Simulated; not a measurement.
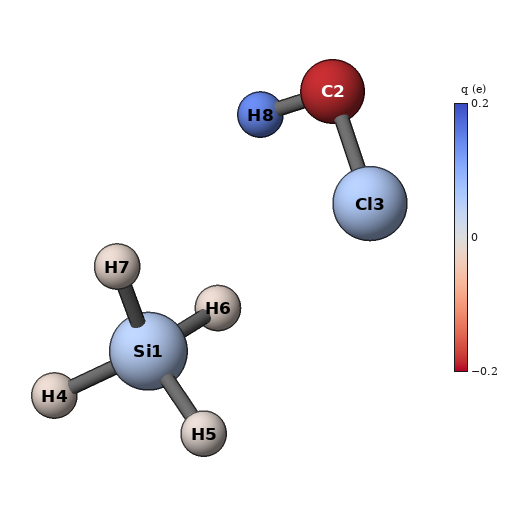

Atoms are coloured by their Mulliken charges. Computed geometry: PBE0-D4/def2-TZVP optimisation. No frequency run is at hand to confirm it as a minimum. Method: RKS PBE0-D4/def2-TZVP.

List the Mulliken charges.

```csv
atom,value (e)
Si1,0.05
C2,−0.18
Cl3,0.06
H4,−0.02
H5,−0.01
H6,−0.02
H7,−0.02
H8,0.14
```

Mulliken values depend strongly on the basis set and can even reverse the polarity of a bond.

The PBE0-D4/def2-TZVP run behind this (8 atoms in its input) needed 1.8 min on 2 threads of Arm Neoverse V2. The host was shared with other jobs. The program was a development build.
